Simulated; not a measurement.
# How electrons decay in PF₃

PF₃, hexagonal, space group P6₃mc (No. 186), with a = 5.448 Å and c = 4.714 Å. The states were computed for this cell by LDA. Shown are waves along the normal of the (001) plane, without any component across it: on the right those that travel, on the left how fast the others decay. Energies count from the highest filled level.

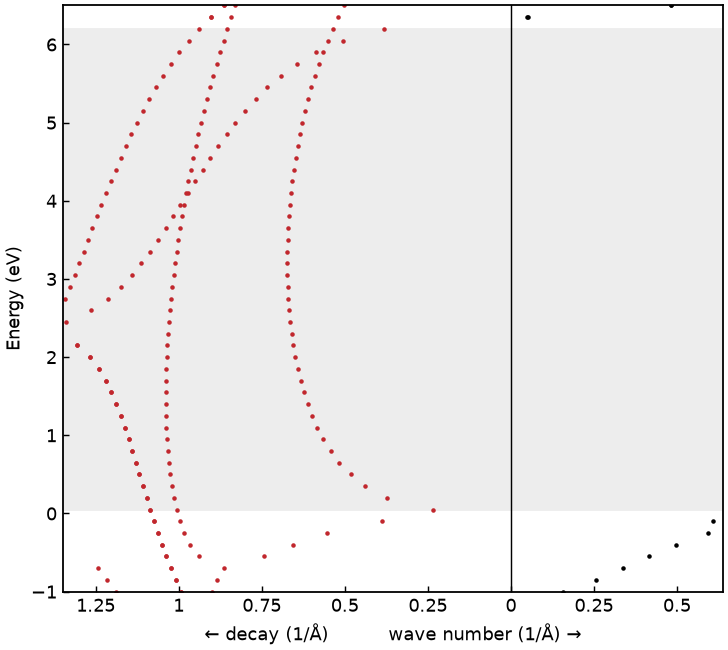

In the shaded range no wave travels along this direction; there every state dies off. The slowest one falls off by a factor e over 1.5 Å where it decays the fastest, 3.2 eV above the lower edge of that range. The chance to tunnel goes with the square of the amplitude: a layer 1.5 nm thick passes of the order of exp(−2 × 0.67 × 15) = 2 × 10⁻⁹ of the waves at that energy. LDA makes the gap too small as a rule, and with it the decay. Whether PF₃ takes this structure at room conditions isn't tested here.

Run time: 45 s on 2 threads of Intel Xeon Platinum 8488C (Sapphire Rapids), shared host (SCF and transmission, LDA, PF3, 8 atoms, k-mesh 6×6×6, cutoff 420 eV).
